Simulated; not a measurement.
# La on Au(111): change of the work function, part 2 of 4

How does La on the fcc site change the work function of Au(111) as the layer fills?

Plane-wave DFT, PBE, built-in PAW.

So far, work function, upper face (eV): step 2 (the clean slab) 5.16.

## Step 3: The covered slab, k-mesh 4×4×1, coverage 0.111 ML

System of this step: La/Au(111). The cell holds 37 atoms: 36 Au and 1 La. Its edges and angles: a = 8.655 Å, b = 8.655 Å, c = 28.408 Å, α = 90.0°, β = 90.0°, γ = 60.0°. Vacuum lies along c.

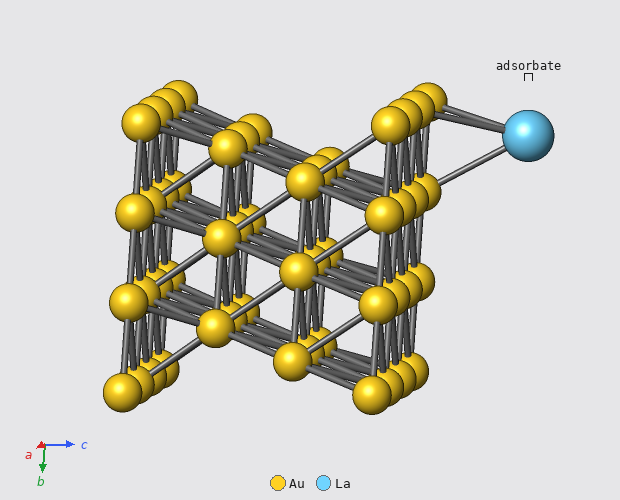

The cell of this step (gold yellow, lanthanum blue). Some periodic images of atoms are drawn too.

The clean slab as it ended is repeated in the plane and the adsorbate is set on one face; the cell's size fixes the coverage, and the k-mesh shrinks with it to keep the sampling density about even. Adsorbate and upper layers relax, since the dipole depends on the height.

File input.yaml:

```yaml
crystal:
  lattice:
    - [8.6549870016, 0.0, 0.0]
    - [4.3274935008, 7.4954386128, 0.0]
    - [0.0, 0.0, 28.4076925276]
  atoms:
    - { symbol: Au, position: [0.0, 0.0, 0.3168155946] }
    - { symbol: Au, position: [0.1111111111, 0.1111111111, 0.3997364125] }
    - { symbol: Au, position: [0.2222222222, 0.2222222222, 0.4855232325] }
    - { symbol: Au, position: [0.0, 0.0, 0.5735097792] }
    - { symbol: Au, position: [0.0, 0.3333333333, 0.3168155946] }
    - { symbol: Au, position: [0.1111111111, 0.4444444444, 0.3997364125] }
    - { symbol: Au, position: [0.2222222222, 0.5555555556, 0.4855232325] }
    - { symbol: Au, position: [0.0, 0.3333333333, 0.5735097792] }
    - { symbol: Au, position: [0.0, 0.6666666667, 0.3168155946] }
    - { symbol: Au, position: [0.1111111111, 0.7777777778, 0.3997364125] }
    - { symbol: Au, position: [0.2222222222, 0.8888888889, 0.4855232325] }
    - { symbol: Au, position: [0.0, 0.6666666667, 0.5735097792] }
    - { symbol: Au, position: [0.3333333333, 0.0, 0.3168155946] }
    - { symbol: Au, position: [0.4444444444, 0.1111111111, 0.3997364125] }
    - { symbol: Au, position: [0.5555555556, 0.2222222222, 0.4855232325] }
    - { symbol: Au, position: [0.3333333333, 0.0, 0.5735097792] }
    - { symbol: Au, position: [0.3333333333, 0.3333333333, 0.3168155946] }
    - { symbol: Au, position: [0.4444444444, 0.4444444444, 0.3997364125] }
    - { symbol: Au, position: [0.5555555556, 0.5555555556, 0.4855232325] }
    - { symbol: Au, position: [0.3333333333, 0.3333333333, 0.5735097792] }
    - { symbol: Au, position: [0.3333333333, 0.6666666667, 0.3168155946] }
    - { symbol: Au, position: [0.4444444444, 0.7777777778, 0.3997364125] }
    - { symbol: Au, position: [0.5555555556, 0.8888888889, 0.4855232325] }
    - { symbol: Au, position: [0.3333333333, 0.6666666667, 0.5735097792] }
    - { symbol: Au, position: [0.6666666667, 0.0, 0.3168155946] }
    - { symbol: Au, position: [0.7777777778, 0.1111111111, 0.3997364125] }
    - { symbol: Au, position: [0.8888888889, 0.2222222222, 0.4855232325] }
    - { symbol: Au, position: [0.6666666667, 0.0, 0.5735097792] }
    - { symbol: Au, position: [0.6666666667, 0.3333333333, 0.3168155946] }
    - { symbol: Au, position: [0.7777777778, 0.4444444444, 0.3997364125] }
    - { symbol: Au, position: [0.8888888889, 0.5555555556, 0.4855232325] }
    - { symbol: Au, position: [0.6666666667, 0.3333333333, 0.5735097792] }
    - { symbol: Au, position: [0.6666666667, 0.6666666667, 0.3168155946] }
    - { symbol: Au, position: [0.7777777778, 0.7777777778, 0.3997364125] }
    - { symbol: Au, position: [0.8888888889, 0.8888888889, 0.4855232325] }
    - { symbol: Au, position: [0.6666666667, 0.6666666667, 0.5735097792] }
    - { symbol: La, position: [0.1111111111, 0.1111111111, 0.6831844054] }
kpoints:
  mp_grid: { grid: [4, 4, 1] }
hamiltonian:
  xc: pbe
scf:
  occupations: { method: fermi_dirac, width: 0.1 }
  convergence: { dr2_threshold: 1.0e-08 }
efield:
  axis: 3
  dipole_correction: true
  ramp_position: 0.97
  ramp_width: 0.06
relax:
  f_tol: 0.02
  max_steps: 60
  constraints:
    - { sites: [0, 1, 4, 5, 8, 9, 12, 13, 16, 17, 20, 21, 24, 25, 28, 29, 32, 33] }
output:
  write_potential: true
  write_density: true
  volumetric_format: npy
```

The run is started by

```bash
> dft run input.yaml --threads 4 --pin off --max-ram 16384MiB --backend cpu --events-out ev --progress --plain --runs-dir out
```

Numbers of over 12 decimals in the logs are rounded to 6 here.

Log:

```text
[...]
Crystal: 37 atoms, lattice volume = 1842.890 Å³
Basis set: ecut = 420 eV, 36053 PW (Γ), exchange–correlation on 120×120×384 points (8 copies of the dense FFT grid, shifted against one another)
Bands: 417, of which v1, the nominal top of the filled ones, is band 348 counted from 1 (347 counted from 0)
Symmetry: 6 space group operations
[...]
k-points: 4 of 16 (time reversal used)
[...]
SCF iter   1: F=—  HF=-479619.918051 eV  |F-HF|=—  |Δ(HF+E_count)|=         —  Δρ=3.83e-2  dr2=1.14e2  ethr=1.77e-3  p=0.918 e·Å  D=9.01e-2 V/Å  ΔV_dip=-2.56 eV  dr2_dipole=2.52e1  V_vac-E_F(+/−)=2.30/4.86 eV  ⟨swp⟩=6.5  Hψ=6360  notcnv=0  defer=98
[...]
SCF iter  14: F=-479619.091054 eV  HF=-479619.091054 eV  |F-HF|=1.16e-10  |Δ(HF+E_count)|=   4.66e-9  Δρ=4.08e-7  dr2=6.74e-9  ethr=1.44e-12  p=0.934 e·Å  D=9.17e-2 V/Å  ΔV_dip=-2.61 eV  dr2_dipole=3.51e-10  V_vac-E_F(+/−)=2.54/5.15 eV  ⟨swp⟩=8.8  Hψ=10190  notcnv=0
SCF 1 converged in 14 iterations: F = -479619.091054 eV  dr2 = 6.74e-9
[...]
relax step   1: F+E_penalty+E_count = -479619.09105370 eV  Δ(F+E_penalty+E_count) = +0.000e0 eV  max|allowed force component| = 2.590e0 eV/Å  Δτ_max = 0.0000 Å  (14 SCF iters, accepted)
[...]
SCF iter  12: F=-479619.705955 eV  HF=-479619.705955 eV  |F-HF|=6.52e-9  |Δ(HF+E_count)|=   3.32e-9  Δρ=3.63e-7  dr2=5.37e-9  ethr=1.44e-12  p=0.982 e·Å  D=9.64e-2 V/Å  ΔV_dip=-2.74 eV  dr2_dipole=9.10e-11  V_vac-E_F(+/−)=2.42/5.15 eV  ⟨swp⟩=8.5  Hψ=9921  notcnv=0
SCF 2 converged in 12 iterations: F = -479619.705955 eV  dr2 = 5.37e-9
[...]
relax step   2: F+E_penalty+E_count = -479619.70595500 eV  Δ(F+E_penalty+E_count) = -6.149e-1 eV  max|allowed force component| = 2.680e0 eV/Å  Δτ_max = 0.1949 Å  (12 SCF iters, accepted)
SCF iter   1: F=—  HF=-479620.292892 eV  |F-HF|=—  |Δ(HF+E_count)|=         —  Δρ=1.98e-3  dr2=1.43e-1  ethr=1.91e-4  p=0.982 e·Å  D=9.64e-2 V/Å  ΔV_dip=-2.74 eV  dr2_dipole=4.24e-2  V_vac-E_F(+/−)=2.42/5.16 eV  ⟨swp⟩=6.0  Hψ=4357  notcnv=0  defer=103
[...]
SCF iter  11: F=-479620.281535 eV  HF=-479620.281535 eV  |F-HF|=1.16e-10  |Δ(HF+E_count)|=   6.98e-9  Δρ=2.57e-7  dr2=2.78e-9  ethr=1.44e-12  p=1.023 e·Å  D=1.00e-1 V/Å  ΔV_dip=-2.85 eV  dr2_dipole=1.97e-15  V_vac-E_F(+/−)=2.30/5.16 eV  ⟨swp⟩=9.0  Hψ=10182  notcnv=0
SCF 3 converged in 11 iterations: F = -479620.281535 eV  dr2 = 2.78e-9
relax step   3: F+E_penalty+E_count = -479620.28153510 eV  Δ(F+E_penalty+E_count) = -5.756e-1 eV  max|allowed force component| = 2.419e0 eV/Å  Δτ_max = 0.1949 Å  (11 SCF iters, accepted)
[...]
relax step   4: F+E_penalty+E_count = -479620.74603264 eV  Δ(F+E_penalty+E_count) = -4.645e-1 eV  max|allowed force component| = 1.488e0 eV/Å  Δτ_max = 0.1999 Å  (10 SCF iters, accepted)
[...]
relax step   5: F+E_penalty+E_count = -479620.95685099 eV  Δ(F+E_penalty+E_count) = -2.108e-1 eV  max|allowed force component| = 2.028e-1 eV/Å  Δτ_max = 0.1949 Å  (10 SCF iters, accepted)
[...]
relax step   6: F+E_penalty+E_count = -479621.00863947 eV  Δ(F+E_penalty+E_count) = -5.179e-2 eV  max|allowed force component| = 2.914e-1 eV/Å  Δτ_max = 0.2000 Å  (10 SCF iters, accepted)
[...]
relax step   7: F+E_penalty+E_count = -479621.04445145 eV  Δ(F+E_penalty+E_count) = -3.581e-2 eV  max|allowed force component| = 1.917e-1 eV/Å  Δτ_max = 0.0919 Å  (9 SCF iters, accepted)
[...]
relax step   8: F+E_penalty+E_count = -479621.05132892 eV  Δ(F+E_penalty+E_count) = -6.877e-3 eV  max|allowed force component| = 2.466e-2 eV/Å  Δτ_max = 0.0366 Å  (9 SCF iters, accepted)
SCF iter   1: F=—  HF=-479621.050620 eV  |F-HF|=—  |Δ(HF+E_count)|=         —  Δρ=8.19e-5  dr2=1.31e-4  ethr=2.32e-7  p=0.986 e·Å  D=9.68e-2 V/Å  ΔV_dip=-2.75 eV  dr2_dipole=7.42e-6  V_vac-E_F(+/−)=2.40/5.15 eV  ⟨swp⟩=5.0  Hψ=4920  notcnv=0  defer=124
[...]
SCF iter   6: F=-479621.051495 eV  HF=-479621.051495 eV  |F-HF|=1.22e-9  |Δ(HF+E_count)|=   4.66e-8  Δρ=3.78e-7  dr2=6.56e-9  ethr=1.44e-12  p=0.986 e·Å  D=9.69e-2 V/Å  ΔV_dip=-2.75 eV  dr2_dipole=6.76e-10  V_vac-E_F(+/−)=2.40/5.16 eV  ⟨swp⟩=9.8  Hψ=11312  notcnv=0
SCF 9 converged in 6 iterations: F = -479621.051495 eV  dr2 = 6.56e-9
relax step   9: F+E_penalty+E_count = -479621.05149456 eV  Δ(F+E_penalty+E_count) = -1.656e-4 eV  max|allowed force component| = 1.093e-3 eV/Å  Δτ_max = 0.0032 Å  (6 SCF iters, accepted)
NSCF: frozen V_eff on 4 k-points
[...]
SCF converged after 6 iterations
Free energy (F): -479621.051495 eV
[...]
Internal energy: -479620.422726 eV  (E = F + TS)
E sigma→0 (E₀):  -479620.737110 eV
Entropy (-TS):   -0.628768 eV (-16.994 meV/atom)
Fermi energy:    4.660877 eV
Dipole field:    D = 0.096841 V/Å  (p = 0.986271 e·Å, saw-weighted, corrected)
Work function:   Φ+ = 2.4038 eV   Φ− = 5.1549 eV
[...]
--- Forces (eV/Å), atoms counted from 1 ---
  atom   1  Au     0.01987035     0.01147215    -0.52968313
  atom   2  Au    -0.00000000     0.00000000     0.44823480
  atom   3  Au    -0.00034626    -0.00019991    -0.00032669
  atom   4  Au    -0.00030020    -0.00017332    -0.00037679
  atom   5  Au     0.00000000    -0.02294430    -0.52968313
  atom   6  Au     0.06309314    -0.00555853     0.52343557
  atom   7  Au    -0.00040975     0.00023657     0.00024814
  atom   8  Au    -0.00000000     0.00034665    -0.00037679
  atom   9  Au    -0.02449534     0.01414239    -0.49419006
  atom  10  Au     0.03636040    -0.05186099     0.52343557
  atom  11  Au    -0.00000000     0.00039983    -0.00032669
  atom  12  Au     0.00087109    -0.00050292    -0.00040727
  atom  13  Au    -0.01987035     0.01147215    -0.52968313
  atom  14  Au     0.02673274     0.05741953     0.52343557
  atom  15  Au    -0.00000000    -0.00047313     0.00024814
  atom  16  Au     0.00030020    -0.00017332    -0.00037679
  atom  17  Au    -0.00745518    -0.00430425    -0.49441145
  atom  18  Au    -0.00000000     0.00000000     0.63713493
  atom  19  Au     0.00040975     0.00023657     0.00024814
  atom  20  Au    -0.00094644    -0.00054642     0.00050204
  atom  21  Au     0.00000000     0.00860850    -0.49441145
  atom  22  Au    -0.03636040    -0.05186099     0.52343557
  atom  23  Au     0.00041178    -0.00023774    -0.00017178
  atom  24  Au    -0.00000000     0.00109285     0.00050204
  atom  25  Au     0.00000000    -0.02828479    -0.49419006
  atom  26  Au    -0.02673274     0.05741953     0.52343557
  atom  27  Au     0.00034626    -0.00019991    -0.00032669
  atom  28  Au    -0.00000000     0.00100585    -0.00040727
  atom  29  Au     0.00745518    -0.00430425    -0.49441145
  atom  30  Au    -0.06309314    -0.00555853     0.52343557
  atom  31  Au    -0.00000000     0.00047548    -0.00017178
  atom  32  Au     0.00094644    -0.00054642     0.00050204
  atom  33  Au     0.02449534     0.01414239    -0.49419006
  atom  34  Au    -0.00000000    -0.00000000     0.32958932
  atom  35  Au    -0.00041178    -0.00023774    -0.00017178
  atom  36  Au    -0.00087109    -0.00050292    -0.00040727
  atom  37  La    -0.00000000     0.00000000     0.00090716
  max |Σ_I F_I| component: 2.87e-5 eV/Å
--- Band table (eV) ---
  k-point 0: bands = [... 344 lower, 3.4930, 3.4930, 3.7212, 3.7212, 3.7241, 3.7670, 4.3764, 5.2992, ... 65 higher]
  k-point 1: bands = [... 344 lower, 3.5025, 3.5539, 3.7416, 4.4605, 4.4658, 4.7874, 4.8644, 4.9883, ... 65 higher]
  k-point 2: bands = [... 344 lower, 4.6393, 4.6665, 4.6843, 4.9333, 4.9654, 5.0213, 5.0654, 5.2106, ... 65 higher]
  k-point 3: bands = [... 344 lower, 4.5651, 4.6263, 4.6524, 4.6772, 4.6793, 5.0030, 5.0421, 5.1618, ... 65 higher]
--- Relaxed structure (9 steps of the walk, 9 accepted, 0 SCFs on fresh bases) ---
  F+E_penalty+E_count = -479621.05149456 eV   max|allowed force component| = 1.093e-3 eV/Å
  atoms:
    - { symbol: Au, position: [1.1111113280699717e-11, 1.1111113280699722e-11, 0.316816] }
    - { symbol: Au, position: [0.111111, 0.111111, 0.3997364125] }
    - { symbol: Au, position: [0.222748, 0.222748, 0.485754] }
    - { symbol: Au, position: [-0.00753647, -0.00753647, 0.572233] }
    - { symbol: Au, position: [1.1111056519297335e-11, 0.333333, 0.316816] }
    - { symbol: Au, position: [0.111111, 0.444444, 0.3997364125] }
    - { symbol: Au, position: [0.223384, 0.554975, 0.487878] }
    - { symbol: Au, position: [-0.00753647, 0.348406, 0.572233] }
    - { symbol: Au, position: [-2.2222279572048365e-11, 0.666667, 0.316816] }
    - { symbol: Au, position: [0.111111, 0.777778, 0.3997364125] }
    - { symbol: Au, position: [0.222748, 0.887837, 0.485754] }
    - { symbol: Au, position: [0.000999461, 0.666167, 0.578549] }
    - { symbol: Au, position: [0.333333, 1.1111113280699722e-11, 0.316816] }
    - { symbol: Au, position: [0.444444, 0.111111, 0.3997364125] }
    - { symbol: Au, position: [0.554975, 0.223384, 0.487878] }
    - { symbol: Au, position: [0.348406, -0.00753647, 0.572233] }
    - { symbol: Au, position: [0.333333, 0.333333, 0.316816] }
    - { symbol: Au, position: [0.444444, 0.444444, 0.3997364125] }
    - { symbol: Au, position: [0.554975, 0.554975, 0.487878] }
    - { symbol: Au, position: [0.333238, 0.333238, 0.580721] }
    - { symbol: Au, position: [0.333333, 0.666667, 0.316816] }
    - { symbol: Au, position: [0.444444, 0.777778, 0.3997364125] }
    - { symbol: Au, position: [0.557918, 0.887708, 0.485038] }
    - { symbol: Au, position: [0.333238, 0.666857, 0.580721] }
    - { symbol: Au, position: [0.666667, -2.2222204306928902e-11, 0.316816] }
    - { symbol: Au, position: [0.777778, 0.111111, 0.3997364125] }
    - { symbol: Au, position: [0.887837, 0.222748, 0.485754] }
    - { symbol: Au, position: [0.666167, 0.000999461, 0.578549] }
    - { symbol: Au, position: [0.666667, 0.333333, 0.316816] }
    - { symbol: Au, position: [0.777778, 0.444444, 0.3997364125] }
    - { symbol: Au, position: [0.887708, 0.557918, 0.485038] }
    - { symbol: Au, position: [0.666857, 0.333238, 0.580721] }
    - { symbol: Au, position: [0.666667, 0.666667, 0.316816] }
    - { symbol: Au, position: [0.777778, 0.777778, 0.3997364125] }
    - { symbol: Au, position: [0.887708, 0.887708, 0.485038] }
    - { symbol: Au, position: [0.666167, 0.666167, 0.578549] }
    - { symbol: La, position: [0.111111, 0.111111, 0.648636] }
```

Elapsed: 30 min, on 4 threads of Arm Neoverse V1, shared host; peak memory 10 GiB; 89 min of CPU time.

Step by step:

| step | energy less that of the first step (eV) | largest force component (eV/Å) |
| --- | --- | --- |
| 1 | 0.0000 | 2.5895 |
| 2 | -0.6149 | 2.6797 |
| 3 | -1.1905 | 2.4188 |
| 4 | -1.6550 | 1.4879 |
| 5 | -1.8658 | 0.2028 |
| 6 | -1.9176 | 0.2914 |
| 7 | -1.9534 | 0.1917 |
| 8 | -1.9603 | 0.0247 |
| 9 | -1.9604 | 0.0011 |

Forces are held to the 6 operations that the run works with; a distortion that breaks them can't arise in this run.

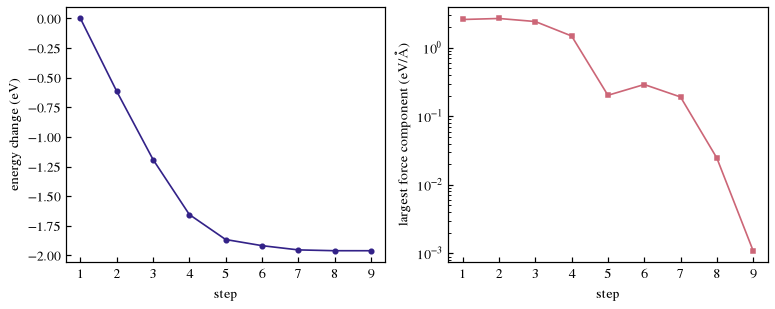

Energy and largest force along the relaxation.

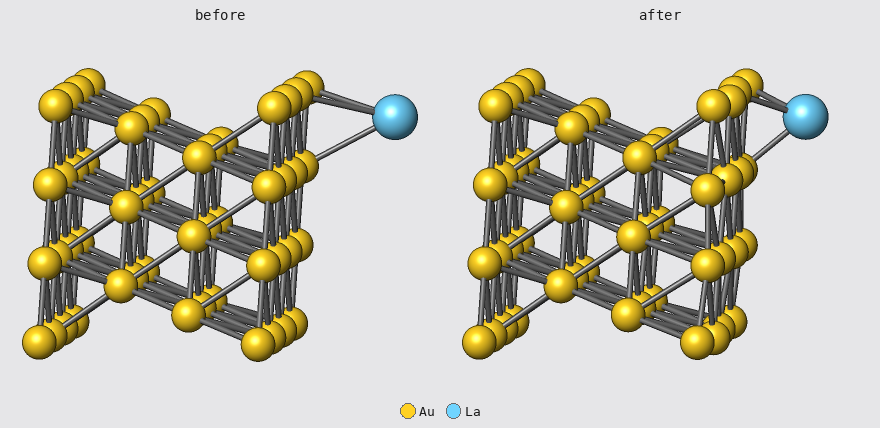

The structure before and after the relaxation, drawn at the same scale.

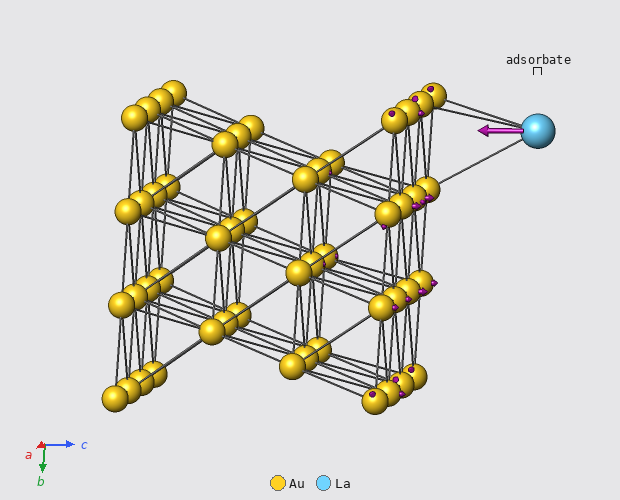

Displacements in the relaxation, exaggerated; the longest in the cell stands for 0.98 Å. Some periodic images of atoms are drawn too.

The atoms that moved most (Å):

| atom | dx | dy | dz | length |
| --- | --- | --- | --- | --- |
| La37 | 0.000 | 0.000 | -0.981 | 0.981 |
| Au24 | 0.000 | 0.001 | 0.205 | 0.205 |
| Au20 | -0.001 | -0.001 | 0.205 | 0.205 |
| Au32 | 0.001 | -0.001 | 0.205 | 0.205 |
| Au28 | 0.000 | 0.007 | 0.143 | 0.143 |
| Au36 | -0.006 | -0.004 | 0.143 | 0.143 |
| Au12 | 0.006 | -0.004 | 0.143 | 0.143 |
| Au8 | 0.000 | 0.113 | -0.036 | 0.119 |

Final coordinates:

```xyz
37
Lattice="8.6550 0.0000 0.0000 4.3275 7.4954 0.0000 0.0000 0.0000 28.4077" Properties=species:S:1:pos:R:3
Au    0.0000    0.0000    9.0000
Au    1.4425    0.8328   11.3556
Au    2.8918    1.6696   13.7992
Au   -0.0978   -0.0565   16.2558
Au    1.4425    2.4985    9.0000
Au    2.8850    3.3313   11.3556
Au    4.3350    4.1598   13.8595
Au    1.4425    2.6115   16.2558
Au    2.8850    4.9970    9.0000
Au    4.3275    5.8298   11.3556
Au    5.7700    6.6547   13.7992
Au    2.8915    4.9932   16.4352
Au    2.8850    0.0000    9.0000
Au    4.3275    0.8328   11.3556
Au    5.7700    1.6744   13.8595
Au    2.9828   -0.0565   16.2558
Au    4.3275    2.4985    9.0000
Au    5.7700    3.3313   11.3556
Au    7.2050    4.1598   13.8595
Au    4.3263    2.4978   16.4969
Au    5.7700    4.9970    9.0000
Au    7.2125    5.8298   11.3556
Au    8.6703    6.6538   13.7788
Au    5.7700    4.9984   16.4969
Au    5.7700    0.0000    9.0000
Au    7.2125    0.8328   11.3556
Au    8.6482    1.6696   13.7992
Au    5.7700    0.0075   16.4352
Au    7.2125    2.4985    9.0000
Au    8.6550    3.3313   11.3556
Au   10.0975    4.1818   13.7788
Au    7.2137    2.4978   16.4969
Au    8.6550    4.9970    9.0000
Au   10.0975    5.8298   11.3556
Au   11.5246    6.6538   13.7788
Au    8.6485    4.9932   16.4352
La    1.4425    0.8328   18.4262
```

This step gave:

```
energy at zero smearing        : -479620.7371 eV
work function, upper face      : 2.404 eV
work function, lower face      : 5.155 eV
dipole along the normal        : 0.9863 e·Å
step between the vacuum levels : -2.751 eV
```

Running mean over 2.356 Å of the planar mean; the ramp of the sawtooth is left out. The electron's electrostatic potential energy less the Fermi level by z:

| z (Å) | electron's electrostatic potential energy less the Fermi level (eV) |
| --- | --- |
| 4 | 5.15 |
| 6 | 5.09 |
| 8 | -3.40 |
| 10 | -8.60 |
| 12 | -8.13 |
| 14 | -8.33 |
| 16 | -7.99 |
| 18 | -0.919 |
| 20 | 1.92 |
| 22 | 2.39 |
| 24 | 2.40 |

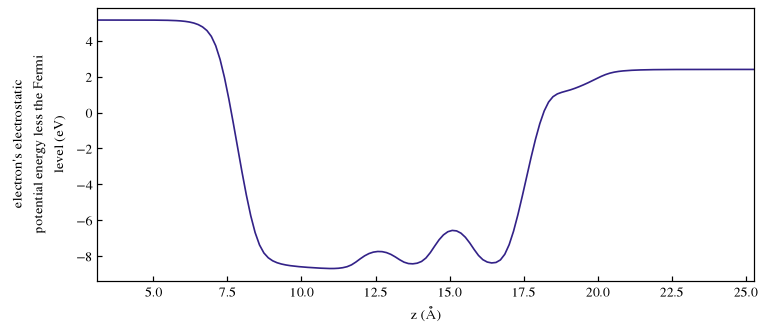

Electron's electrostatic potential energy less the Fermi level, plotted against z.

The relaxation took 9 steps and lowered the energy by 2.0 eV; the largest force on the free atoms ends at 0.0011 eV/Å.

The covered face has 2.40 eV, -2.76 eV against the clean one; the bare back face has moved by +0.07 eV, a measure of how thin the slab is.

[end of part 2 of 4]

[Logs are printed without paths, hosts, clocks, repeated set-up lines and the standing remarks that a program may print on its own settings, such as how far it seeks lower states.]

[Hosts, paths, dates, database ids (printed as entryN), source tags and the programs' standing remarks are cut or masked in the printed files.]

[Maps of the electrostatic potential energy from the program leave out the sawtooth potential of an applied field or a dipole correction, so their vacuum need not be flat; planar profiles and work functions include it.]
